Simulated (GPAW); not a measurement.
# A 9-layer slab of Au(110): simulated STM images

What would a tunnelling microscope show on a 9-layer slab of Au(110)?

Program: GPAW 26.7.0. Level of theory: GPAW, PAW setups; slab in vacuum, relaxation, in the first sound run; inputs show where later runs differ. Results are calculated unless marked as measured.

## Step 1: The structure

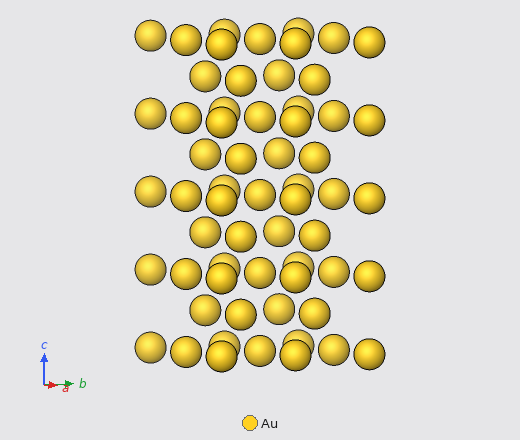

Start, viewed from the side, with the c axis up; gold yellow. 2×2×1 cells are drawn. Some periodic images of atoms are drawn too.

The cell holds 9 atoms: 9 Au. Cell: a = 4.080 Å, b = 2.885 Å, c = 25.540 Å, α = 90.0°, β = 90.0°, γ = 90.0°. Vacuum lies along c.

## Step 2: Relaxation

Forces are removed first; all later runs use this geometry. The lowest 4 atoms are held at bulk positions and keep their forces.

File run.py:

```python
import json
import numpy as np
from ase import Atoms
from ase.constraints import FixAtoms
from ase.optimize import BFGS
from gpaw import GPAW, PW

slab = Atoms(
    ['Au', 'Au', 'Au', 'Au', 'Au', 'Au', 'Au', 'Au', 'Au'],
    positions=[
        [0.00000, 0.00000, 7.00000],
        [2.04000, 1.44250, 8.44250],
        [0.00000, 0.00000, 9.88500],
        [2.04000, 1.44250, 11.32749],
        [0.00000, 0.00000, 12.76999],
        [2.04000, 1.44250, 14.21249],
        [0.00000, 0.00000, 15.65499],
        [2.04000, 1.44250, 17.09748],
        [0.00000, 0.00000, 18.53998]],
    cell=[[4.08, 0.0, 0.0], [0.0, 2.885, 0.0], [0.0, 0.0, 25.53998]],
    pbc=[True, True, False])

slab.calc = GPAW(mode=PW(400), xc='PBE', kpts={'size': (8, 11, 1), 'gamma': True},
                 occupations={'name': 'fermi-dirac', 'width': 0.1}, nbands='160%',
                 convergence={'density': 1e-05}, maxiter=200,
                 poissonsolver={'dipolelayer': 'xy'},
                 symmetry={'tolerance': 1e-3, 'extra_ids': [1, 1, 1, 1, 0, 0, 0, 0, 0]}, txt='slab.txt')
result = {}
slab.set_constraint(FixAtoms([0, 1, 2, 3]))
path = []
opt = BFGS(slab, maxstep=0.2)
opt.attach(lambda: path.append((slab.get_potential_energy(), slab.positions.tolist(), slab.get_forces().tolist())))
result['relaxed'] = bool(opt.run(fmax=0.03, steps=40))
result['path'] = path
energy = slab.get_potential_energy()
fermi = slab.calc.get_fermi_level()
v = slab.calc.get_electrostatic_potential().mean((0, 1)) - fermi
n = slab.calc.get_pseudo_density().mean((0, 1))
L = slab.cell[2, 2]
z = np.arange(len(v)) * L / len(v)
low, high = slab.positions[:, 2].min(), slab.positions[:, 2].max()
below, above = np.interp([low - 4.8, high + 4.8], z, v)
slopes = [np.interp(x, z, np.gradient(v, z)) for x in (low - 4.8, high + 4.8)]
eps = np.array([[slab.calc.get_eigenvalues(k, s) for k in range(len(slab.calc.get_ibz_k_points()))]
                for s in range(slab.calc.get_number_of_spins())]) - fermi
top, bottom = eps[eps < 0].max(), eps[eps > 0].min()
dipole = slab.get_dipole_moment()[2]
print(f'energy {energy:.4f} eV, Fermi level {fermi:.4f} eV, dipole {dipole:.5f} e A')
print(f'potential 4.8 A off the faces, from the Fermi level: lower {below:.4f} eV, upper {above:.4f} eV')
print(f'slope of the potential there: lower {slopes[0]:.5f}, upper {slopes[1]:.5f} eV/A')
print(f'nearest levels on the mesh: {top:.4f} and {bottom:.4f} eV')
print('magnetic moment', round(slab.get_magnetic_moment(), 3))
result.update(energy=energy, fermi=fermi, dipole=dipole, below=below, above=above, slopes=slopes, edges=[top, bottom],
              z=z.tolist(), v=v.tolist(), n=n.tolist(), positions=slab.positions.tolist(),
              forces=slab.get_forces(apply_constraint=False).tolist(), moments=slab.get_magnetic_moments().tolist())
json.dump(result, open('result.json', 'w'))
```

Started as:

```
$ OMP_NUM_THREADS=1 OPENBLAS_NUM_THREADS=1 python run.py
```

The program printed:

```text
Step          Energy          fmax
BFGS:    0      -26.628934        0.698355
BFGS:    1      -26.636018        0.642261
BFGS:    2      -26.686104        0.265459
BFGS:    3      -26.691817        0.285093
BFGS:    4      -26.701834        0.310157
BFGS:    5      -26.716851        0.308595
BFGS:    6      -26.738612        0.347683
BFGS:    7      -26.762765        0.314101
BFGS:    8      -26.775447        0.302728
BFGS:    9      -26.779001        0.260141
BFGS:   10      -26.781238        0.199829
BFGS:   11      -26.783856        0.097046
BFGS:   12      -26.785272        0.054049
BFGS:   13      -26.785710        0.019044
energy -26.7387 eV, Fermi level 2.5593 eV, dipole -0.00193 e A
potential 4.8 A off the faces, from the Fermi level: lower 4.9475 eV, upper 4.9728 eV
slope of the potential there: lower -0.00024, upper 0.00023 eV/A
nearest levels on the mesh: -0.0398 and 0.0126 eV
magnetic moment 0.0
```

It took 1.5 h on 1 thread of Arm Neoverse V1, shared host; peak memory 0.46 GiB.

Relaxation path:

| step | energy less that of the first step (eV) | largest force (eV/Å) |
| --- | --- | --- |
| 1 | 0.0000 | 0.6984 |
| 2 | -0.0070 | 0.6423 |
| 3 | -0.0560 | 0.2655 |
| 4 | -0.0614 | 0.2851 |
| 5 | -0.0708 | 0.3102 |
| 6 | -0.0847 | 0.3086 |
| 7 | -0.1050 | 0.3477 |
| 8 | -0.1276 | 0.3141 |
| 9 | -0.1395 | 0.3027 |
| 10 | -0.1431 | 0.2601 |
| 11 | -0.1455 | 0.1998 |
| 12 | -0.1483 | 0.0970 |
| 13 | -0.1498 | 0.0540 |
| 14 | -0.1500 | 0.0190 |

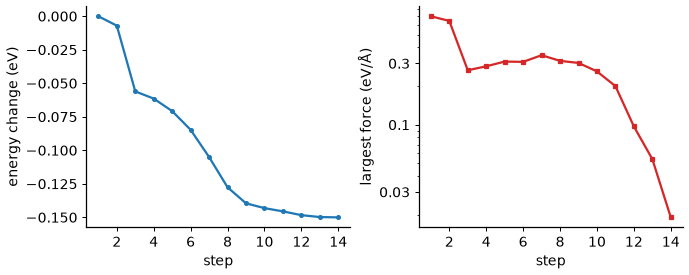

Energy and largest force along the relaxation.

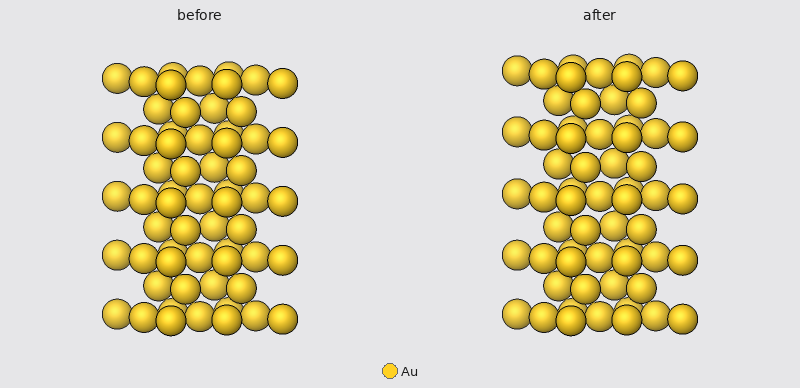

The structure before and after the relaxation, drawn at the same scale.

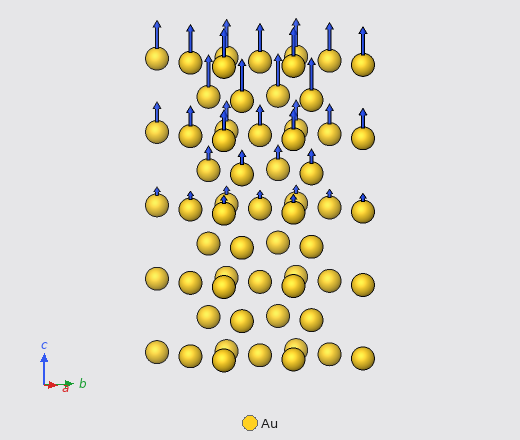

Displacements in the relaxation, exaggerated; the longest in the cell stands for 0.42 Å. 2×2×1 cells are drawn. Some periodic images of atoms are drawn too.

The atoms that moved most (Å):

| atom | dx | dy | dz | length |
| --- | --- | --- | --- | --- |
| Au8 | 0.000 | 0.000 | 0.419 | 0.419 |
| Au9 | 0.000 | 0.000 | 0.371 | 0.371 |
| Au7 | 0.000 | 0.000 | 0.269 | 0.269 |
| Au6 | 0.000 | 0.000 | 0.196 | 0.196 |
| Au5 | 0.000 | 0.000 | 0.119 | 0.119 |

The relaxed structure:

```xyz
9
Lattice="4.0800 0.0000 0.0000 0.0000 2.8850 0.0000 0.0000 0.0000 25.5400" Properties=species:S:1:pos:R:3
Au    0.0000    0.0000    7.0000
Au    2.0400    1.4425    8.4425
Au    0.0000    0.0000    9.8850
Au    2.0400    1.4425   11.3275
Au    0.0000    0.0000   12.8888
Au    2.0400    1.4425   14.4087
Au    0.0000    0.0000   15.9239
Au    2.0400    1.4425   17.5163
Au    0.0000    0.0000   18.9114
```

Numbers from this step:

| Quantity | Value |
| --- | --- |
| dipole along the normal | -0.001928 e·Å |
| levels nearest the Fermi level on the mesh | -0.03976, 0.01260 eV from the Fermi level |
| upper work function | 4.973 eV |
| lower work function | 4.947 eV |

The electrostatic potential energy of an electron (without an applied field's), less the Fermi level, planar mean oscillates, so the rows of the table below give means over windows of 1.49 Å about each position, cut where the curve ends. Its maxima inside the range that stand out by 2 % of the span (Å: eV): 7.7: -6.05, 9.2: -6.35, 10.6: -6.36, 12.1: -4.62, 13.6: -5.14, 15.2: -5.23, 16.7: -4.13, 18.2: -6.61. Its minima: 7.0: -12.8, 8.4: -13.5, 9.9: -13.7, 11.3: -13.4, 12.9: -13.3, 14.4: -13.3, 16.0: -13.1, 17.6: -13.3, 18.8: -12.7.

Table of electrostatic potential energy of an electron (without an applied field's), less the Fermi level, planar mean by z; means over each step:

| z (Å) | electrostatic potential energy of an electron (without an applied field's), less the Fermi level, planar mean (eV) |
| --- | --- |
| 0.74 | 4.95 |
| 2.23 | 4.95 |
| 3.72 | 4.94 |
| 5.21 | 4.43 |
| 6.70 | -6.61 |
| 8.19 | -9.68 |
| 9.68 | -9.87 |
| 11.17 | -9.59 |
| 12.66 | -8.98 |
| 14.15 | -9.18 |
| 15.64 | -9.09 |
| 17.13 | -8.66 |
| 18.62 | -9.36 |
| 20.11 | 2.31 |
| 21.60 | 4.93 |
| 23.09 | 4.97 |
| 24.58 | 4.97 |

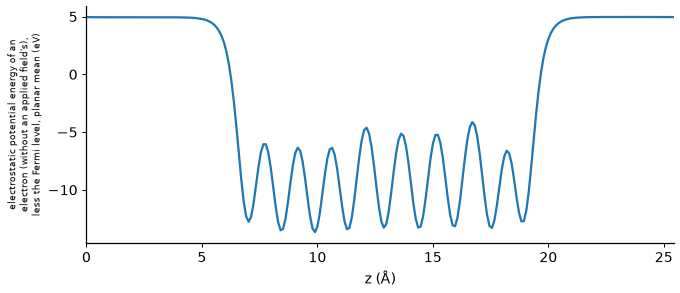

Electrostatic potential energy of an electron (without an applied field's), less the Fermi level, planar mean, plotted against z.

The pseudo valence density, planar mean oscillates, so the rows of the table below give means over windows of 1.49 Å about each position, cut where the curve ends. Its maxima inside the range that stand out by 2 % of the span (Å: e/Å³): 7.0: 0.818, 8.5: 0.837, 9.8: 0.829, 11.3: 0.837, 13.0: 0.813, 14.5: 0.827, 16.0: 0.828, 17.5: 0.828, 18.9: 0.815. Its minima: 7.7: 0.492, 9.2: 0.487, 10.6: 0.488, 12.1: 0.428, 13.6: 0.448, 15.1: 0.452, 16.8: 0.419, 18.3: 0.522.

The pseudo valence density, planar mean by z; means over each step:

| z (Å) | pseudo valence density, planar mean (e/Å³) |
| --- | --- |
| 2.23 | 6.6e-6 |
| 3.72 | 3.6e-4 |
| 5.21 | 0.0246 |
| 6.70 | 0.509 |
| 8.19 | 0.644 |
| 9.68 | 0.644 |
| 11.17 | 0.631 |
| 12.66 | 0.608 |
| 14.15 | 0.617 |
| 15.64 | 0.613 |
| 17.13 | 0.600 |
| 18.62 | 0.632 |
| 20.11 | 0.120 |
| 21.60 | 0.00176 |
| 23.09 | 3.0e-5 |

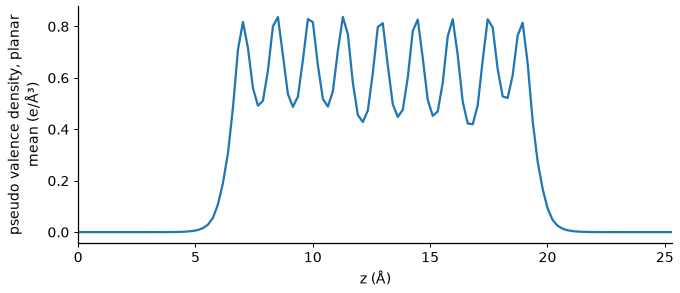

Pseudo valence density, planar mean against z.

The relaxation lowered the energy of the cell by 0.150 eV (energies extrapolated to zero smearing; the optimiser's log prints free energies). The largest force left on a free atom is 0.019 eV/Å.

## Step 3: Plane waves, PBE

With the geometry fixed, the planar mean of the potential gives the vacuum level on each side.

This step: GPAW, PAW setups; slab in vacuum (GPAW 26.7.0).

Edit run.py of step 2 so:

```diff
@@ -3,4 +3,3 @@
 from ase import Atoms
-from ase.constraints import FixAtoms
-from ase.optimize import BFGS
+from ase.dft.stm import STM
 from gpaw import GPAW, PW
@@ -14,7 +13,7 @@
         [2.04000, 1.44250, 11.32749],
-        [0.00000, 0.00000, 12.76999],
-        [2.04000, 1.44250, 14.21249],
-        [0.00000, 0.00000, 15.65499],
-        [2.04000, 1.44250, 17.09748],
-        [0.00000, 0.00000, 18.53998]],
+        [0.00000, 0.00000, 12.88880],
+        [2.04000, 1.44250, 14.40867],
+        [0.00000, -0.00000, 15.92390],
+        [2.04000, 1.44250, 17.51630],
+        [0.00000, 0.00000, 18.91137]],
     cell=[[4.08, 0.0, 0.0], [0.0, 2.885, 0.0], [0.0, 0.0, 25.53998]],
@@ -26,10 +25,4 @@
                  poissonsolver={'dipolelayer': 'xy'},
-                 symmetry={'tolerance': 1e-3, 'extra_ids': [1, 1, 1, 1, 0, 0, 0, 0, 0]}, txt='slab.txt')
+                 symmetry={'tolerance': 1e-3}, txt='slab.txt')
 result = {}
-slab.set_constraint(FixAtoms([0, 1, 2, 3]))
-path = []
-opt = BFGS(slab, maxstep=0.2)
-opt.attach(lambda: path.append((slab.get_potential_energy(), slab.positions.tolist(), slab.get_forces().tolist())))
-result['relaxed'] = bool(opt.run(fmax=0.03, steps=40))
-result['path'] = path
 energy = slab.get_potential_energy()
@@ -55,2 +48,16 @@
               forces=slab.get_forces(apply_constraint=False).tolist(), moments=slab.get_magnetic_moments().tolist())
+
+# Images need the states of the whole zone, up to time reversal
+slab.calc = slab.calc.fixed_density(symmetry={'point_group': False}, txt='states.txt', nbands='220%',
+                                    convergence={'bands': 'CBM+0.8'})
+stm = STM(slab)
+result['stm'] = []
+for bias in [-0.5, 0.5]:
+    height = high + 3.0
+    current = stm.get_averaged_current(bias, height)
+    x, y, h = stm.scan(bias, current)
+    i, f = divmod(height / L * stm.ldos.shape[2], 1)
+    I = abs((1 - f) * stm.ldos[:, :, int(i)] + f * stm.ldos[:, :, int(i) + 1])
+    print(f'bias {bias} V: mean current at 3.0 A {current:.4e}, corrugation {np.ptp(h):.4f} A')
+    result['stm'].append(dict(bias=bias, current=current, h=(h - high).tolist(), I=I.tolist()))
 json.dump(result, open('result.json', 'w'))
```

The program printed:

```text
energy -26.7387 eV, Fermi level 2.5592 eV, dipole -0.00223 e A
potential 4.8 A off the faces, from the Fermi level: lower 4.9479 eV, upper 4.9726 eV
slope of the potential there: lower -0.00029, upper 0.00023 eV/A
nearest levels on the mesh: -0.0398 and 0.0126 eV
magnetic moment 0.0
bias -0.5 V: mean current at 3.0 A 3.2340e-05, corrugation 0.3778 A
bias 0.5 V: mean current at 3.0 A 6.3467e-05, corrugation 0.4495 A
```

The job ended after 20 min (1 thread; peak memory 1 GiB).

Numbers from this step:

| Item | Value |
| --- | --- |
| dipole along the normal | -0.002232 e·Å |
| levels nearest the Fermi level on the mesh | -0.03975, 0.01260 eV from the Fermi level |
| lower work function | 4.948 eV |
| corrugation -0.5 | 0.3778 Å |
| corrugation 0.5 | 0.4495 Å |

The electrostatic potential energy of an electron (without an applied field's), less the Fermi level, planar mean oscillates, so the rows of the table below give means over windows of 1.49 Å about each position, cut where the curve ends. Its maxima inside the range that stand out by 2 % of the span (Å: eV): 7.7: -6.05, 9.2: -6.35, 10.6: -6.36, 12.1: -4.62, 13.6: -5.14, 15.2: -5.23, 16.7: -4.13, 18.2: -6.61. Its minima: 7.0: -12.8, 8.4: -13.5, 9.9: -13.7, 11.3: -13.4, 12.9: -13.3, 14.4: -13.3, 16.0: -13.1, 17.6: -13.3, 18.8: -12.7.

Electrostatic potential energy of an electron (without an applied field's), less the Fermi level, planar mean against z; means over each step:

(Unchanged from step 2.)

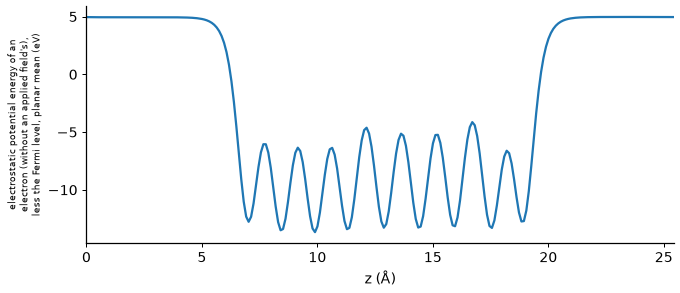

Electrostatic potential energy of an electron (without an applied field's), less the Fermi level, planar mean, plotted against z.

The pseudo valence density, planar mean oscillates, so the rows of the table below give means over windows of 1.49 Å about each position, cut where the curve ends. Its maxima inside the range that stand out by 2 % of the span (Å: e/Å³): 7.0: 0.818, 8.5: 0.837, 9.8: 0.829, 11.3: 0.837, 13.0: 0.813, 14.5: 0.827, 16.0: 0.828, 17.5: 0.828, 18.9: 0.815. Its minima: 7.7: 0.492, 9.2: 0.487, 10.6: 0.488, 12.1: 0.428, 13.6: 0.448, 15.1: 0.452, 16.8: 0.419, 18.3: 0.522.

Table of pseudo valence density, planar mean by z; means over each step:

(Unchanged from step 2.)

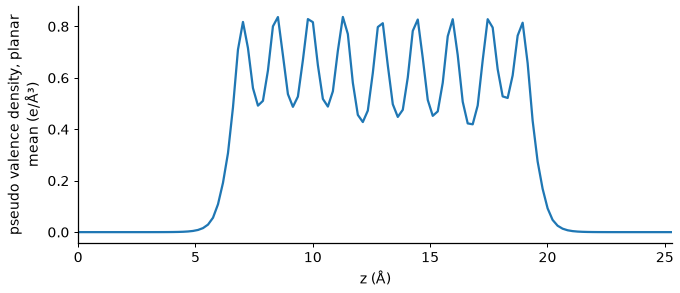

Pseudo valence density, planar mean against z.

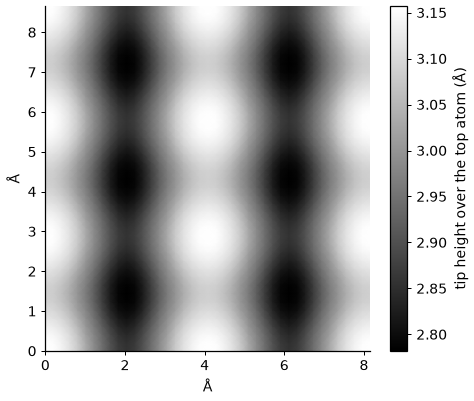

Tip height over the top atom over a1 and a2. Sample bias -0.5 V, constant current at the mean current 3.0 Å over the top atom. The cell is repeated, with its origin at the lower left corner.

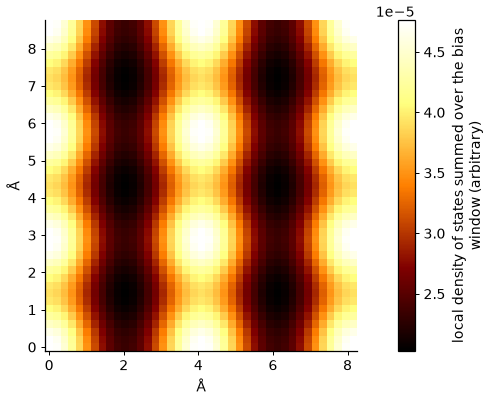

Local density of states summed over the bias window over a1 and a2. Sample bias -0.5 V, constant height 3.0 Å over the top atom. The cell is repeated, with its origin at the lower left corner.

(Continued in part 2 of 2.)

[Logs are printed without paths, hosts, clocks, repeated set-up lines and the standing remarks that a program may print on its own settings, such as how far it seeks lower states.]

[Hosts, paths, dates, database ids (printed as entryN), source tags and the programs' standing remarks are cut or masked in the printed files.]
